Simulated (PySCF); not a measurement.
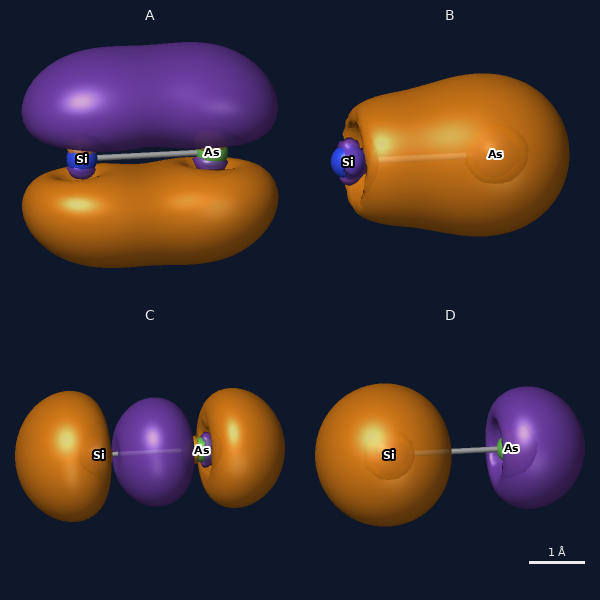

*SiAs (charge +1, triplet). Four frontier β-spin orbitals, each drawn at the value that holds 80 % of its norm (orange and purple are the two phases), in no order; of a degenerate pair one member is drawn.*

All numbers below come from PBE0/def2-TZVPPD, non-relativistic Hamiltonian with scalar-relativistic core potentials where named, at a bond length of 2.328 Å (PySCF).

**Label each orbital by symmetry, say whether it is occupied, and order them by energy.**

Orbital B: σ, occupied in this spin, −22.25 eV; mainly on As (75 %).
Orbital D: σ, occupied in this spin, −17.73 eV; shared between the atoms (Si 65 %, As 35 %).
Orbital C: σ, occupied in this spin, −13.01 eV; shared between the atoms (Si 50 %, As 50 %).
Orbital A: π, empty in this spin, −10.37 eV; bonding, with no node between the atoms.
